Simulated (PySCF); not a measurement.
# CI₃⁺: singlet, from a trigonal planar start

The task is one start of a wider search on CI₃⁺: the singlet, from a trigonal planar start. It is relaxed, tested by its Hessian and followed downhill if it is a saddle.

Program: PySCF 2.14.0. Level of theory: B3LYP, basis C def2-SVP, I def2-SVP with ECP28, scalar-relativistic core potentials, no spin–orbit coupling, density fitting. These are calculated values, not measurements.

### 1 Starting geometry

4 atoms, charge 1, spin multiplicity 1.

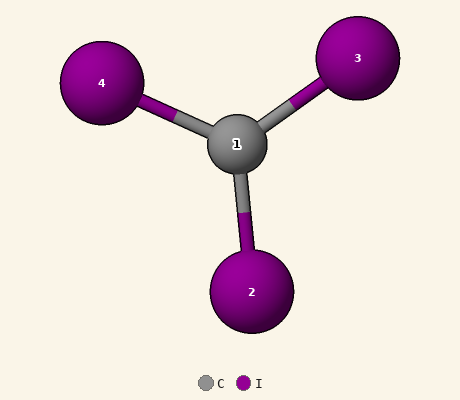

Start geometry, drawn with carbon grey, iodine purple; atoms are numbered from 1 in the order of the file.

Z-matrix (Å, degrees; charge 1 multiplicity 1):
```
C
I  1 2.0384
I  1 2.0384 2 120.00
I  1 2.0384 2 120.00 3 180.00
```

### 2 Trigonal planar start, singlet: relaxation

One driver script runs all steps and calls PySCF; scf.py shows how it sets up the SCF of each step. The optimiser is the driver's own. Before each start the driver seeks the lowest SCF state from one or more starting densities and follows internal instabilities, so scf.py alone need not reach the same state.

The program finds D3h symmetry in the start, which this walk keeps. The walk stops when the largest gradient is under 0.0003 Eh/bohr and the energy has settled too.

scf.py reads:

```python
from pyscf import gto, scf, dft
mol = gto.M(atom='''
C      0.000000    -0.000000     0.000000
I      2.038396     0.000003    -0.000000
I     -1.019201     1.765302     0.000000
I     -1.019196    -1.765305    -0.000000''',
    basis={'C': 'def2-SVP', 'I': 'def2-SVP'},
    ecp={'I': 'def2-SVP'},
    charge=1, spin=0)
mf = dft.RKS(mol, xc='B3LYP')
mf.grids.atom_grid = (50, 194)
aux = {'C': 'def2-universal-JKFIT', 'I': 'def2-universal-JKFIT'}
mf = mf.density_fit(auxbasis=aux)
mf.kernel()
```

Steps of the walk:

| step | energy (Eh) | change (kJ/mol) | largest symmetric gradient (Eh/bohr) |
| --- | --- | --- | --- |
| 0 | -931.106807 | 0.00 | 0.00586 |
| 1 | -931.107005 | -0.52 | 0.00188 |
| 2 | -931.107029 | -0.58 | 0.00006 |

The walk needed 6.5 s of wall time on 4 threads, shared host.

End point (D3h, 2 steps, 0.6 kJ/mol gained): C–I 2.052 Å (×3); I–C–I 120.0° (×3).

### 3 Hessian and properties

On the finer grid the gradient is checked again; gradients at displacements of ±0.01 bohr then give force constants and infrared intensities.

Edit scf.py of step 2 so:

```diff
@@ -3,4 +3,4 @@
-C      0.000000    -0.000000     0.000000
-I      2.038396     0.000003    -0.000000
-I     -1.019201     1.765302     0.000000
-I     -1.019196    -1.765305    -0.000000''',
+C      0.000000    -0.000000    -0.000000
+I      2.051758     0.000003    -0.000000
+I     -1.025882     1.776873    -0.000000
+I     -1.025876    -1.776876     0.000000''',
@@ -11 +11 @@
-mf.grids.atom_grid = (50, 194)
+mf.grids.atom_grid = (75, 302)
```

This SCF starts from the last density.

Log of the central SCF (cycles and frontier levels):

```text
init E= -931.107010456985
  HOMO = -0.444637044993561  LUMO = -0.337935327045932  gap/eV = 2.90350
cycle= 1 E= -931.107010456925  delta_E= 5.98e-11  |g|= 1.54e-05  |ddm|= 1.93e-05
  HOMO = -0.444636625708915  LUMO = -0.337931514773631  gap/eV = 2.90359
cycle= 2 E= -931.107010456409  delta_E= 5.16e-10  |g|= 4.53e-05  |ddm|= 5.31e-05
  HOMO = -0.444636919933643  LUMO = -0.337934374642199  gap/eV = 2.90352
cycle= 3 E= -931.107010456992  delta_E= -5.83e-10  |g|= 1.59e-06  |ddm|= 3.88e-05
  HOMO = -0.444636923225106  LUMO = -0.337934356729376  gap/eV = 2.90352
cycle= 4 E= -931.107010456993  delta_E= -2.27e-13  |g|= 6.75e-08  |ddm|= 3.07e-06
  HOMO = -0.444636929362222  LUMO = -0.337934362728303  gap/eV = 2.90352
Extra cycle  E= -931.107010456994  delta_E= -1.59e-12  |g|= 5.89e-08  |ddm|= 2.1e-07
converged SCF energy = -931.107010456994
```

The whole step took 16 s.

Geometry: D3h; C–I 2.052 Å (×3); I–C–I 120.0° (×3).

Modes, for the most abundant isotopes:

| symmetry | ω (cm⁻¹) | IR (km/mol) |
| --- | --- | --- |
| e' | 122 | 0.0 |
| a1' | 215 | 0.0 |
| a2'' | 358 | 10.9 |
| e' | 736 | 345 |

Every mode is real; the point is a minimum.

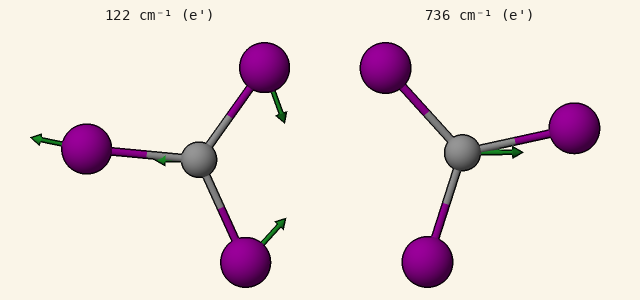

Displacements of 2 of the modes, as arrows (one member where a mode is degenerate).

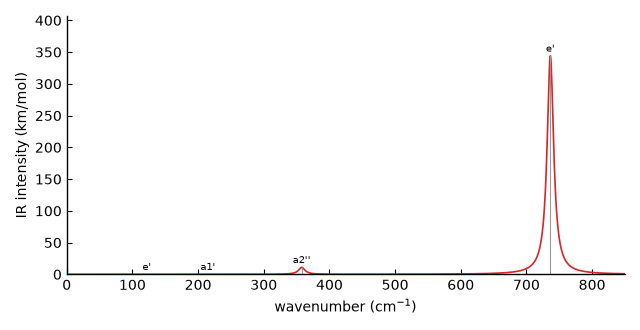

The harmonic infrared spectrum (widths in cm⁻¹). Lines are broadened to a width of 12 cm⁻¹ (Lorentzian).

Constants and moments:

| Item | Value |
| --- | --- |
| Dipole moment about the centre of mass | 0.00 D |
| Highest occupied level | -12.10 eV |
| Lowest empty level | -9.20 eV |
| Rotational constants | 0.02104, 0.02104, 0.01052 cm⁻¹ |
| Zero-point energy | 13.7 kJ/mol |
| Principal polarisabilities | 44.8, 120.0, 120.0 bohr³ |
| Principal traceless quadrupole moments about the centre of mass | -16.38, 8.19, 8.19 D Å |
| Entropy at 298.15 K and 1 bar | 344.3 J/(mol K) |
| Heat capacity Cp at 298.15 K | 69.9 J/(mol K) |
| Enthalpy at 298.15 K above 0 K | 16.41 kJ/mol |
| Rotational symmetry number | 6 |

Charges (e) and bond orders:

| atom | Mulliken | Löwdin | polar tensor | Mayer order to C1 |
| --- | --- | --- | --- | --- |
| C1 | -0.47 | -0.49 | 0.86 | – |
| I2,3,4 | 0.49 | 0.50 | 0.05 | 1.25 |

Mulliken populations on C1: s 3.45, p 2.98, d 0.03.

### 4 Outcome

| quantity | value |
| --- | --- |
| minimum | singlet, D3h |
| geometry | C–I 2.052 Å (×3); I–C–I 120.0° (×3) |
| wavenumbers (cm⁻¹) | 122 (e'), 215 (a1'), 358 (a2''), 736 (e') |
| dipole moment (centre of mass) | 0.00 D |
| highest occupied, lowest empty level | -12.10, -9.20 eV |
| polar-tensor charge of C1 | +0.86 e |
| zero-point energy | 13.7 kJ/mol |
| entropy at 298.15 K | 344.3 J/(mol K) |

The molecule stays D3h, as typed, and the end point is a minimum. In the infrared the band at 736 cm⁻¹ (e') leads. Other starts or spin states, not run here, may lie lower. Spin–orbit coupling is left out.

The search up to here took 24 s.
